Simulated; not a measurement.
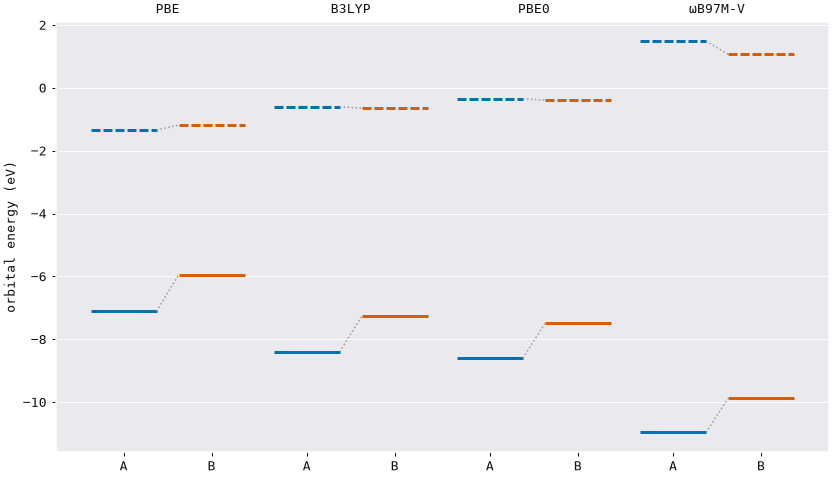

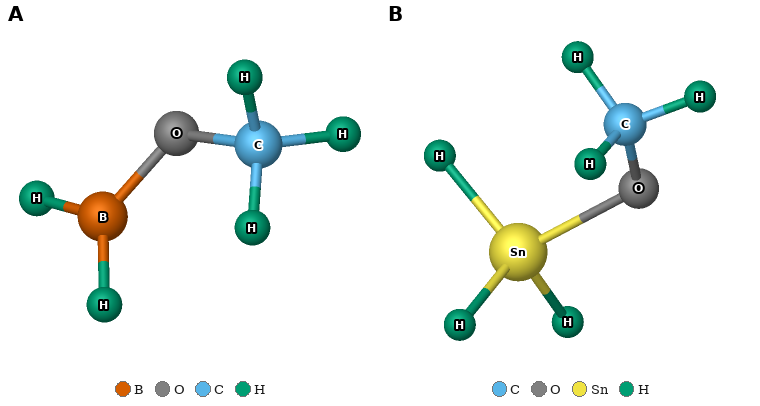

One change: A, CH₅BO (SMILES BOC), becomes B, CH₆OSn (SMILES C[O][SnH3]). BH₂ on O is replaced by SnH₃. HOMO (solid) and LUMO (dashed) computed in def2-TZVPP at PBE0-D4/def2-TZVP geometries, both minima by their frequencies, gas phase. Empty levels above zero depend strongly on the basis.

Q: What does the change do to HOMO and LUMO?

A: PBE: the HOMO rises by 1.16 eV, the LUMO rises by 0.16 eV, and the separation goes from 5.76 to 4.76 eV. B3LYP: the HOMO rises by 1.13 eV, the LUMO falls by 0.04 eV, and the separation goes from 7.79 to 6.62 eV. PBE0: the HOMO rises by 1.10 eV, the LUMO falls by 0.05 eV, and the separation goes from 8.25 to 7.10 eV. ωB97M-V: the HOMO rises by 1.08 eV, the LUMO falls by 0.41 eV, and the separation goes from 12.45 to 10.95 eV.

Q: Do the functionals agree on the effect?

A: Not on every direction; the HOMO shift lies between 1.08 and 1.16 eV and the LUMO shift between −0.41 and 0.16 eV, while the separations themselves differ by up to 6.7 eV between functionals.

Caveats: core potentials past krypton; spin-orbit coupling is left out, and with Sn it can shift these values.
